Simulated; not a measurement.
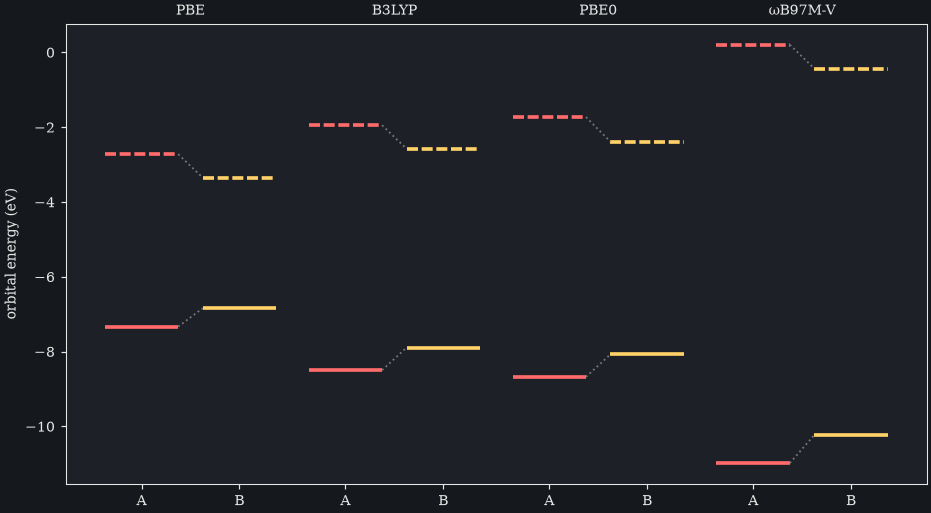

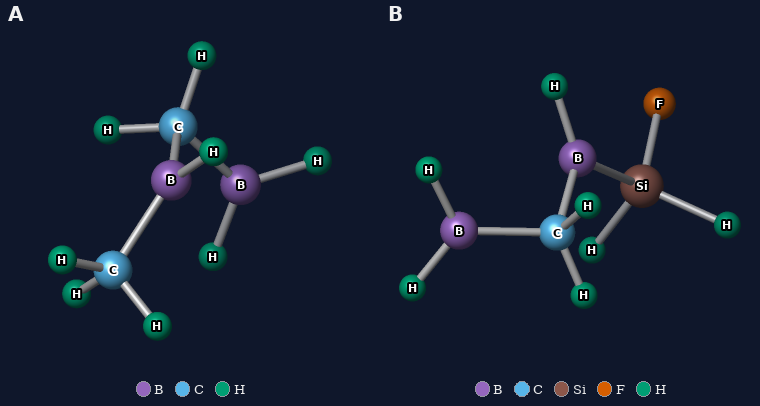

One change: A, C₂H₈B₂ (SMILES BCBC), becomes B, CH₇B₂FSi (SMILES BCB[SiH2]F). CH₃ on B is replaced by SiH₂F (bound through Si). HOMO (solid) and LUMO (dashed) computed in def2-TZVPP at PBE0-D4/def2-TZVP geometries, both minima by their frequencies, gas phase. Empty levels above zero depend strongly on the basis.

Q: What does the change do to HOMO and LUMO?

A: PBE: the HOMO rises by 0.49 eV, the LUMO falls by 0.62 eV, and the separation goes from 4.61 to 3.49 eV. B3LYP: the HOMO rises by 0.60 eV, the LUMO falls by 0.63 eV, and the separation goes from 6.55 to 5.31 eV. PBE0: the HOMO rises by 0.60 eV, the LUMO falls by 0.66 eV, and the separation goes from 6.95 to 5.68 eV. ωB97M-V: the HOMO rises by 0.75 eV, the LUMO falls by 0.64 eV, and the separation goes from 11.19 to 9.79 eV.

Q: Do the functionals agree on the effect?

A: They agree on the direction for both levels; the HOMO shift lies between 0.49 and 0.75 eV and the LUMO shift between −0.66 and −0.62 eV, while the separations themselves differ by up to 6.6 eV between functionals.

Known limits of this run: one conformer of each flexible molecule.
